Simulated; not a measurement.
## Run report: W4SiS8, single-point calculation (part 1 of 2)

System: W4SiS8 (slab, 13 atoms in the cell).
Method: DFT, revPBE, dispersion d3bj, plane waves, PAW, PAW set soft_1, spin-polarised.

Figures and captions count atoms from 1; the log counts them from 0 in places.

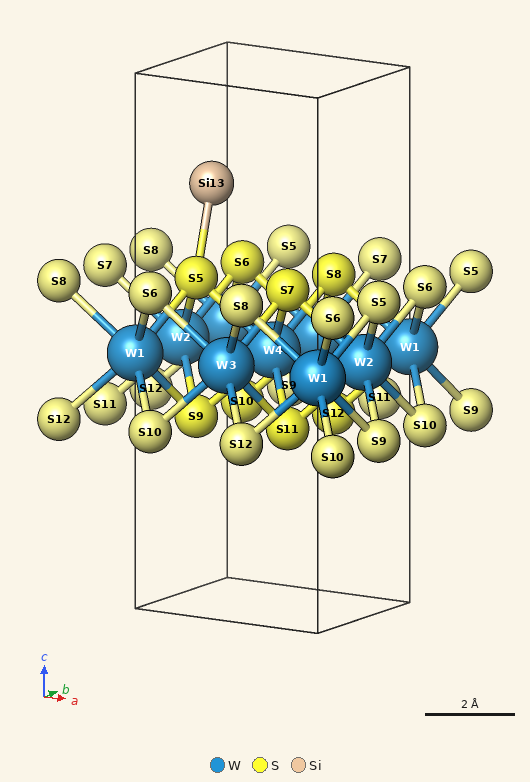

Fig. 1: The structure (ball-and-stick view of the cell of the calculation, with the vacuum cut short, seen slightly off an axis; neighbours outside the cell are drawn fainter; atoms are numbered from 1 in the order of the input). Near neighbours in the crystal (not all of them lie inside the picture): W has 6 S at 2.41 Å; S has 1 Si at 2.29 Å and 3 W at 2.41 Å; S has 3 W at 2.41 Å; Si has 1 S at 2.29 Å.

Input file
```yaml
crystal:
  lattice:
    - [6.3191888688, -1.0e-10, 0.0]
    - [-3.1595944344, 5.4725780917, 0.0]
    - [0.0, 0.0, 18.6518815656]
  atoms:
    - { symbol: W, position: [0.0, 0.0, 0.2989478977] }
    - { symbol: W, position: [0.0, 0.5, 0.2989478977] }
    - { symbol: W, position: [0.5, 0.0, 0.2989478977] }
    - { symbol: W, position: [0.5, 0.5, 0.2989478977] }
    - { symbol: S, position: [0.1666666667, 0.3333333333, 0.3834402197] }
    - { symbol: S, position: [0.1666666667, 0.8333333333, 0.3834402197] }
    - { symbol: S, position: [0.6666666667, 0.3333333333, 0.3834402197] }
    - { symbol: S, position: [0.6666666667, 0.8333333333, 0.3834402197] }
    - { symbol: S, position: [0.1666666667, 0.3333333333, 0.2144555758] }
    - { symbol: S, position: [0.1666666667, 0.8333333333, 0.2144555758] }
    - { symbol: S, position: [0.6666666667, 0.3333333333, 0.2144555758] }
    - { symbol: S, position: [0.6666666667, 0.8333333333, 0.2144555758] }
    - { symbol: Si, position: [0.1666666667, 0.5, 0.4921881014], spin: 2.0 }
basis:
  ecutwfc: 420
kpoints:
  mp_grid: { grid: [6, 6, 1] }
hamiltonian:
  xc: revpbe
  pseudopotentials: { kind: paw, paw: { folder: soft_1 } }
  dispersion: d3bj
scf:
  occupations: { method: gaussian, width: 0.05 }
output:
  forces: true
  eigenvalues: true
magnetization:
  spin_polarized: true
efield:
  axis: 3
  dipole_correction: true
  ramp_width: 0.04
```

Machine: 4 threads of Arm Neoverse V2, 24 GiB of memory available, shared host.

Run as:
```bash
dft run input.yaml --threads 4 --pin off --max-ram 12288MiB --backend cpu --events-out ev --progress --plain --runs-dir out
```

The program's output
```
Engine: dft, aarch64-unknown-linux-gnu
Pseudopotentials: kind: paw
Pseudopotential: W, paw, valence charge 14, recommended cutoff 420 eV (normal), [file]
Pseudopotential: S, paw, valence charge 6, recommended cutoff 420 eV (normal), [file]
Pseudopotential: Si, paw, valence charge 4, recommended cutoff 420 eV (normal), [file]
Functional definition: revPBE
  parameter kappa = 1.245
  parameter beta = 0.06672455060314922
  exchange = pbe_x(kappa = kappa, mu = beta*pi^2/3)
  correlation = pbe_c(beta = beta)
Crystal: 13 atoms, lattice volume = 645.024 Å³
Basis set: ecut = 420 eV, 12639 PW (Γ), exchange–correlation on 90×90×250 points (8 copies of the dense FFT grid, shifted against one another)
Bands: 68, of which v1, the nominal top of the filled ones, is band 54 counted from 1 (53 counted from 0)
Symmetry: 1 space group operations
k-points: 20 of 36 (time reversal used)
Non-local potential: W, projectors of the file, l = 0: 3, l = 1: 2, l = 2: 2, l = 3: 1
Non-local potential: S, projectors of the file, l = 0: 2, l = 1: 2, l = 2: 1
Non-local potential: Si, projectors of the file, l = 0: 2, l = 1: 2, l = 2: 1
PAW form: soft (Blöchl's): semilocal exchange-correlation on the pseudo side does not see the compensation charge
PAW frozen core: W, regenerated for the run's functional, and the local potential with it (the file was generated under x = pbe(κ = 0.804, μ = 0.2195149727645171), c = pbe(β = 0.06672455060314922))
PAW frozen core: S, regenerated for the run's functional, and the local potential with it (the file was generated under x = pbe(κ = 0.804, μ = 0.2195149727645171), c = pbe(β = 0.06672455060314922))
PAW frozen core: Si, regenerated for the run's functional, and the local potential with it (the file was generated under x = pbe(κ = 0.804, μ = 0.2195149727645171), c = pbe(β = 0.06672455060314922))
PAW one-centre angular grid: W, 590 points (default); XC on 64 Gauss nodes
PAW one-centre angular grid: S, 110 points (default); XC on 64 Gauss nodes
PAW one-centre angular grid: Si, 110 points (default); XC on 64 Gauss nodes
Initial density: superposition of atomic densities (neutral atoms: chi_scale 0, normalization atom)
Starting moments: Σ|m| = 2 μB on 1 of 13 sites
Initial wavefunctions: pseudopotential atomic-orbital guess
Functional: x = revpbe(κ = 1.245, μ = 0.2195149727645171), c = pbe(β = 0.06672455060314922)
SCF iter   1: F=—  HF=-49470.484124 eV  |F-HF|=—  |Δ(HF+E_count)|=         —  Δρ=1.37e-2 (↑1.35e-2 ↓1.37e-2)  dr2=5.91e0  dr2_m=6.33e-2  M=1.653 μB ∫|m|=1.678 μB  β_m=1.00  ethr=3.10e-3  p=-0.000 e·Å  D=-6.72e-7 V/Å  ΔV_dip=0.00 eV  dr2_dipole=1.92e-1  V_vac-E_F(+/−)=4.91/4.91 eV  ⟨swp⟩=8.9  Hψ=14618  notcnv=0
Mixer restart at iter 1: flushing history
efield: sawtooth ramp at fractional position 0.8333 (placed from the atoms, in the widest stretch of the axis that holds none; the zero of the levels goes with the place), width 0.0400; the density the first Hamiltonian is built on has a dipole p = -0.000 e·Å; the dipole correction subtracts the counter field D = -6.72e-7 V/Å, which shifts the + side's vacuum level by +0.00 eV against the − side's; the planar-averaged density in the ramp window peaks in size at 4.1e-7 e/Å³
preconditioner: auto → LDOS  [metal: Δε(μ)=0.008 eV  Ē_g=8.622 eV  σ=0.050 eV  W_gap=0.09  n_scr=84 (ndim 8)  ℏωp=12.7 eV  f_vac=0.585  D(μ)=3.74/eV (n_scr^D=6)]
spin=Collinear: LDOS preconditioning applied to the charge; magnetization (m = ρ↑ − ρ↓) channel mixes plain (no charge-response kernel on spin).
SCF iter   2: F=—  HF=-49469.388458 eV  |F-HF|=—  |Δ(HF+E_count)|=    1.10e0  Δρ=7.90e-3 (↑7.90e-3 ↓7.82e-3)  dr2=1.92e0  dr2_m=4.76e-3  M=1.455 μB ∫|m|=1.505 μB  β_m=0.45  ethr=3.10e-3  p=-0.040 e·Å  D=-1.11e-2 V/Å  ΔV_dip=0.21 eV  dr2_dipole=1.56e-1  V_vac-E_F(+/−)=4.71/4.50 eV  ⟨swp⟩=2.2  Hψ=4541  notcnv=0  defer=243
density mixer auto → msr1: a metal under ldos (density of states about μ 0.69 of a free-electron gas's, 84 screened modes)
SCF iter   3: F=—  HF=-49468.926383 eV  |F-HF|=—  |Δ(HF+E_count)|=   4.62e-1  Δρ=2.92e-3 (↑2.69e-3 ↓2.92e-3)  dr2=1.94e-1  dr2_m=1.05e-2  M=1.282 μB ∫|m|=1.410 μB  β_m=0.63  ethr=1.78e-3  p=-0.046 e·Å  D=-1.30e-2 V/Å  ΔV_dip=0.24 eV  dr2_dipole=5.26e-2  V_vac-E_F(+/−)=4.39/4.15 eV  ⟨swp⟩=2.5  Hψ=4343  notcnv=0  defer=243
SCF iter   4: F=—  HF=-49468.946145 eV  |F-HF|=—  |Δ(HF+E_count)|=   1.98e-2  Δρ=1.52e-3 (↑1.52e-3 ↓1.48e-3)  dr2=5.36e-2  dr2_m=1.01e-2  M=1.610 μB ∫|m|=1.682 μB  β_m=0.56  ethr=1.80e-4  p=0.013 e·Å  D=3.53e-3 V/Å  ΔV_dip=-0.07 eV  dr2_dipole=6.05e-5  V_vac-E_F(+/−)=4.17/4.23 eV  ⟨swp⟩=2.9  Hψ=4773  notcnv=0  defer=251
SCF iter   5: F=—  HF=-49468.954333 eV  |F-HF|=—  |Δ(HF+E_count)|=   8.19e-3  Δρ=1.32e-3 (↑1.32e-3 ↓1.15e-3)  dr2=5.28e-3  dr2_m=8.24e-3  M=1.715 μB ∫|m|=1.781 μB  β_m=0.78  ethr=4.97e-5  p=0.003 e·Å  D=9.19e-4 V/Å  ΔV_dip=-0.02 eV  dr2_dipole=1.30e-4  V_vac-E_F(+/−)=4.11/4.13 eV  ⟨swp⟩=2.0  Hψ=3804  notcnv=0  defer=251
SCF iter   6: F=—  HF=-49468.970449 eV  |F-HF|=—  |Δ(HF+E_count)|=   1.61e-2  Δρ=1.02e-3 (↑1.02e-3 ↓7.47e-4)  dr2=7.75e-3  dr2_m=4.17e-3  M=1.865 μB ∫|m|=1.926 μB  β_m=0.89  ethr=4.89e-6  p=0.010 e·Å  D=2.70e-3 V/Å  ΔV_dip=-0.05 eV  dr2_dipole=1.51e-3  V_vac-E_F(+/−)=4.09/4.14 eV  ⟨swp⟩=3.0  Hψ=5574  notcnv=0  defer=251
SCF iter   7: F=—  HF=-49468.980238 eV  |F-HF|=—  |Δ(HF+E_count)|=   9.79e-3  Δρ=5.32e-4 (↑5.32e-4 ↓4.26e-4)  dr2=1.52e-2  dr2_m=3.71e-4  M=1.933 μB ∫|m|=2.002 μB  β_m=0.81  ethr=4.89e-6  p=0.002 e·Å  D=5.68e-4 V/Å  ΔV_dip=-0.01 eV  dr2_dipole=3.35e-5  V_vac-E_F(+/−)=4.12/4.13 eV  ⟨swp⟩=3.0  Hψ=5708  notcnv=0  defer=251
SCF iter   8: F=—  HF=-49468.980051 eV  |F-HF|=—  |Δ(HF+E_count)|=   1.88e-4  Δρ=3.86e-4 (↑3.86e-4 ↓3.77e-4)  dr2=9.00e-3  dr2_m=1.81e-4  M=1.938 μB ∫|m|=2.010 μB  β_m=0.63  ethr=4.89e-6  p=-0.005 e·Å  D=-1.38e-3 V/Å  ΔV_dip=0.03 eV  dr2_dipole=7.45e-6  V_vac-E_F(+/−)=4.13/4.10 eV  ⟨swp⟩=3.0  Hψ=5844  notcnv=0  defer=251
SCF iter   9: F=—  HF=-49468.979297 eV  |F-HF|=—  |Δ(HF+E_count)|=   7.54e-4  Δρ=1.76e-4 (↑1.76e-4 ↓1.69e-4)  dr2=1.02e-3  dr2_m=1.04e-4  M=1.945 μB ∫|m|=2.019 μB  β_m=0.57  ethr=4.89e-6  p=-0.003 e·Å  D=-8.68e-4 V/Å  ΔV_dip=0.02 eV  dr2_dipole=2.13e-4  V_vac-E_F(+/−)=4.14/4.12 eV  ⟨swp⟩=2.0  Hψ=3465  notcnv=0  defer=251
SCF iter  10: F=—  HF=-49468.979393 eV  |F-HF|=—  |Δ(HF+E_count)|=   9.67e-5  Δρ=7.05e-5 (↑6.49e-5 ↓7.05e-5)  dr2=7.77e-5  dr2_m=1.96e-5  M=1.951 μB ∫|m|=2.028 μB  β_m=0.56  ethr=9.44e-7  p=-0.006 e·Å  D=-1.66e-3 V/Å  ΔV_dip=0.03 eV  dr2_dipole=7.56e-6  V_vac-E_F(+/−)=4.15/4.11 eV  ⟨swp⟩=2.0  Hψ=3924  notcnv=0  defer=251
SCF iter  11: F=—  HF=-49468.979440 eV  |F-HF|=—  |Δ(HF+E_count)|=   4.63e-5  Δρ=2.21e-5 (↑2.21e-5 ↓1.95e-5)  dr2=1.51e-5  dr2_m=1.09e-6  M=1.955 μB ∫|m|=2.034 μB  β_m=0.54  ethr=7.20e-8  p=-0.007 e·Å  D=-2.05e-3 V/Å  ΔV_dip=0.04 eV  dr2_dipole=1.65e-6  V_vac-E_F(+/−)=4.15/4.11 eV  ⟨swp⟩=3.0  Hψ=5431  notcnv=0  defer=251
SCF iter  12: F=—  HF=-49468.979443 eV  |F-HF|=—  |Δ(HF+E_count)|=   3.15e-6  Δρ=1.22e-5 (↑1.05e-5 ↓1.22e-5)  dr2=2.03e-6  dr2_m=5.14e-7  M=1.955 μB ∫|m|=2.034 μB  β_m=0.66  ethr=1.40e-8  p=-0.008 e·Å  D=-2.14e-3 V/Å  ΔV_dip=0.04 eV  dr2_dipole=2.15e-7  V_vac-E_F(+/−)=4.15/4.11 eV  ⟨swp⟩=2.0  Hψ=3953  notcnv=0  defer=251
SCF iter  13: F=—  HF=-49468.979446 eV  |F-HF|=—  |Δ(HF+E_count)|=   3.08e-6  Δρ=4.53e-6 (↑4.53e-6 ↓4.21e-6)  dr2=1.00e-6  dr2_m=4.63e-8  M=1.956 μB ∫|m|=2.035 μB  β_m=0.58  ethr=1.88e-9  p=-0.008 e·Å  D=-2.20e-3 V/Å  ΔV_dip=0.04 eV  dr2_dipole=2.49e-8  V_vac-E_F(+/−)=4.15/4.11 eV  ⟨swp⟩=3.0  Hψ=5227  notcnv=0  defer=251
SCF iter  14: F=—  HF=-49468.979446 eV  |F-HF|=—  |Δ(HF+E_count)|=   5.55e-9  Δρ=2.17e-6 (↑2.17e-6 ↓1.86e-6)  dr2=1.07e-7  dr2_m=1.36e-8  M=1.956 μB ∫|m|=2.035 μB  β_m=0.61  ethr=9.30e-10  p=-0.008 e·Å  D=-2.24e-3 V/Å  ΔV_dip=0.04 eV  dr2_dipole=4.46e-10  V_vac-E_F(+/−)=4.15/4.11 eV  ⟨swp⟩=2.0  Hψ=3921  notcnv=0  defer=251
SCF iter  15: F=—  HF=-49468.979446 eV  |F-HF|=—  |Δ(HF+E_count)|=   7.55e-8  Δρ=1.11e-6 (↑1.02e-6 ↓1.11e-6)  dr2=2.62e-8  dr2_m=3.98e-9  M=1.956 μB ∫|m|=2.035 μB  β_m=0.60  ethr=9.88e-11  p=-0.008 e·Å  D=-2.24e-3 V/Å  ΔV_dip=0.04 eV  dr2_dipole=4.74e-10  V_vac-E_F(+/−)=4.15/4.11 eV  ⟨swp⟩=2.9  Hψ=4320  notcnv=0  defer=251
SCF iter  16: F=—  HF=-49468.979446 eV  |F-HF|=—  |Δ(HF+E_count)|=   2.59e-8  Δρ=4.81e-7 (↑4.81e-7 ↓4.08e-7)  dr2=2.64e-9  dr2_m=8.94e-10  M=1.956 μB ∫|m|=2.035 μB  β_m=0.63  ethr=2.43e-11  p=-0.008 e·Å  D=-2.24e-3 V/Å  ΔV_dip=0.04 eV  dr2_dipole=4.22e-10  V_vac-E_F(+/−)=4.15/4.11 eV  ⟨swp⟩=14.2  Hψ=12999  notcnv=0
SCF iter  17: F=-49468.979446 eV  HF=-49468.979446 eV  |F-HF|=2.11e-10  |Δ(HF+E_count)|=   5.88e-9  Δρ=2.09e-7 (↑1.99e-7 ↓2.09e-7)  dr2=1.02e-9  dr2_m=1.80e-10  M=1.956 μB ∫|m|=2.035 μB  ethr=2.45e-12  p=-0.008 e·Å  D=-2.24e-3 V/Å  ΔV_dip=0.04 eV  dr2_dipole=3.09e-12  V_vac-E_F(+/−)=4.15/4.11 eV  ⟨swp⟩=4.0  Hψ=6668  notcnv=0
SCF 1 converged in 17 iterations: F = -49468.979446 eV  dr2 = 1.02e-9
  greatest PAW one-centre occupation: 0.999 electrons in one spin orbital (limit 2), on the W atom at site 2 (counted from 0), in its partial waves of l = 0
```

Run time: the run behind this (13 atoms in its input) needed 61 s (wall time) on 4 threads of Arm Neoverse V2. The machine was shared with other jobs. The program was a development build.
